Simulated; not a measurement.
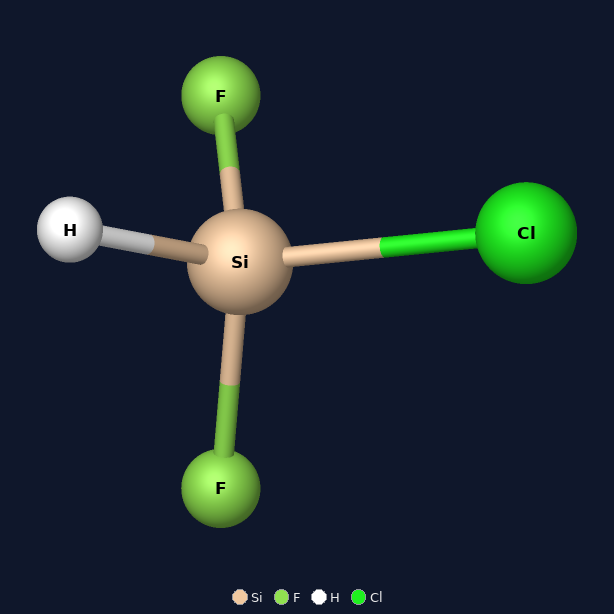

Sticks follow a distance rule. Harmonic vibrations computed with RKS PBE0-D4/def2-TZVP at a stationary point of the same level.

How many imaginary frequencies does it have?

A minimum: no imaginary frequency, and the lowest mode lies at 226 cm⁻¹.

List the wavenumbers.

9 modes: 226, 274, 363, 579, 827, 830, 903, 985, 2338 cm⁻¹.

Timing: the PBE0-D4/def2-TZVP vibrational analysis behind this (5 atoms in its input) took 46 s of wall time on 2 threads of Arm Neoverse V2. The host was shared, and the program was a development build.
